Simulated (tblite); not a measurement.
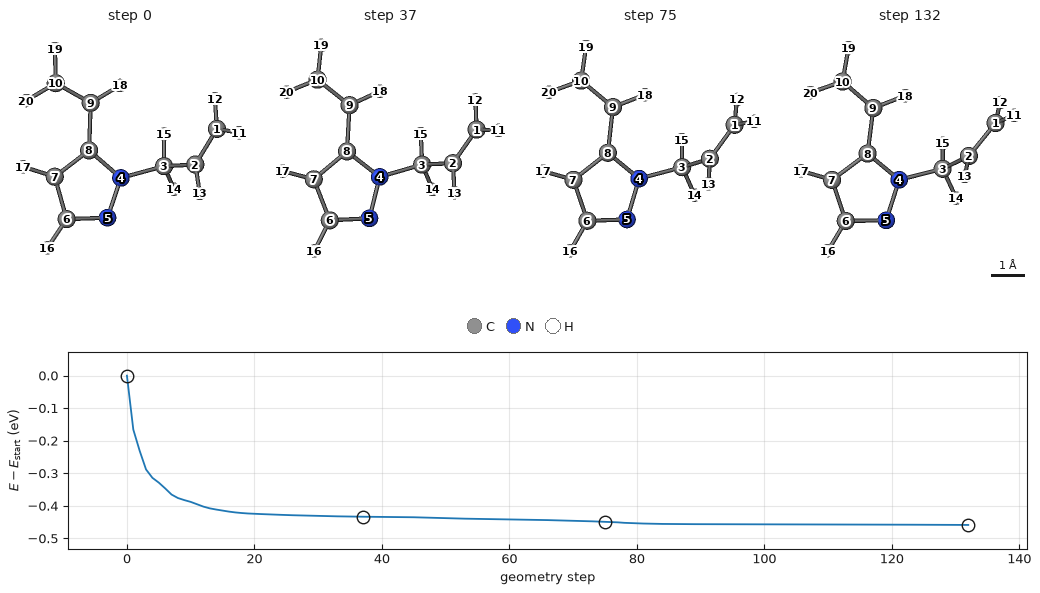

Frames of a relaxation of C8H10N2, marked on the history of the run. The picture is a ball-and-stick view, seen face on.

These are results of GFN2-xTB geometry optimisation, gas phase in tblite, not measurements. 

**What happens along the run?**

The largest move after the best rigid fit is that of H13, 0.82 Å. Largest moves by element: H 0.82 Å, C 0.36 Å, N 0.24 Å. Among the contacts that change: C1–H11 1.114 → 1.076 Å, C8–C9 1.478 → 1.441 Å, C3–N4 1.462 → 1.439 Å, N5–C6 1.344 → 1.322 Å. Among the angles between lasting bonds that change: C8–C9–C10 116.6° → 124.3°, C2–C1–H11 114.4° → 121.9°, N5–C6–H16 126.8° → 120.2°. Among other motions, torsion angles change about C3–N4 by about 25°. After 132 geometry steps the energy has fallen by 0.458 eV. From step 0 to 37: H20 moves most (0.26 Å), energy −0.433 eV. From step 37 to 75: H13 moves most (0.40 Å), energy −0.016 eV. From step 75 to 132: H13 moves most (0.32 Å), energy −0.010 eV.

| step | E − E(0), eV |
| --- | --- |
| 0 | 0.0000 |
| 1 | -0.1655 |
| 2 | -0.2309 |
| 3 | -0.2881 |
| 4 | -0.3138 |
| 5 | -0.3286 |
| 6 | -0.3463 |
| 7 | -0.3651 |
| 8 | -0.3758 |
| 9 | -0.3822 |
| 10 | -0.3877 |
| 16 | -0.4175 |
| 23 | -0.4265 |
| 29 | -0.4305 |
| 36 | -0.4330 |
| 42 | -0.4342 |
| 49 | -0.4371 |
| 55 | -0.4400 |
| 61 | -0.4421 |
| 68 | -0.4447 |
| 74 | -0.4482 |
| 81 | -0.4542 |
| 87 | -0.4559 |
| 93 | -0.4563 |
| 100 | -0.4566 |
| 106 | -0.4568 |
| 113 | -0.4572 |
| 119 | -0.4575 |
| 126 | -0.4581 |
| 132 | -0.4585 |

Cost: the GFN2-xTB geometry optimisation behind this (20 atoms in its input) took 0.99 s on one thread of Arm Neoverse V1, with a peak memory of 0.18 GiB. The host was shared with other jobs, which can slow a run.
